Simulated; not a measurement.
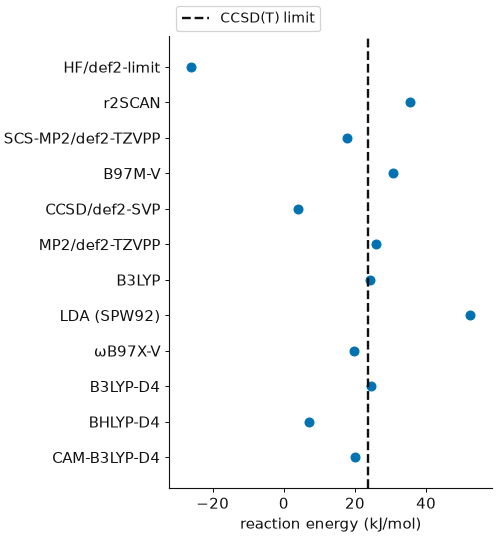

Electronic reaction energy of CH₅BO₂ (BC(O)O) + NH₃ (N) → CH₅NO₂ (NC(O)O) + BH₃ (B) (SMILES in brackets) at several levels (functionals in def2-TZVPP unless a basis is named), isolated molecules at PBE0-D4 triple-zeta geometries, minima by their frequencies, no zero-point or thermal terms. The line is frozen-core CCSD(T) at the basis limit (MP2 extrapolated from triple and quadruple zeta, plus CCSD(T) less MP2 in a smaller set). No dispersion term is added to r2SCAN and B3LYP. The distance of SCS-MP2/def2-TZVPP, CCSD/def2-SVP and MP2/def2-TZVPP to the limit includes basis error.

> What range do the values span, the line included?

From −26.0 kJ/mol (HF/def2-limit) to 52.4 kJ/mol (LDA (SPW92)).

> Give the values.

| level | kJ/mol | less CCSD(T) limit |
| --- | --- | --- |
| HF/def2-limit | −26.0 | −49.8 |
| r2SCAN | 35.6 | 11.8 |
| SCS-MP2/def2-TZVPP | 17.7 | −6.1 |
| B97M-V | 30.8 | 7.0 |
| CCSD/def2-SVP | 3.9 | −19.9 |
| MP2/def2-TZVPP | 25.9 | 2.1 |
| B3LYP | 24.3 | 0.5 |
| LDA (SPW92) | 52.4 | 28.6 |
| ωB97X-V | 19.8 | −4.0 |
| B3LYP-D4 | 24.4 | 0.6 |
| BHLYP-D4 | 7.1 | −16.7 |
| CAM-B3LYP-D4 | 20.1 | −3.7 |
| CCSD(T) limit | 23.8 | 0.0 |
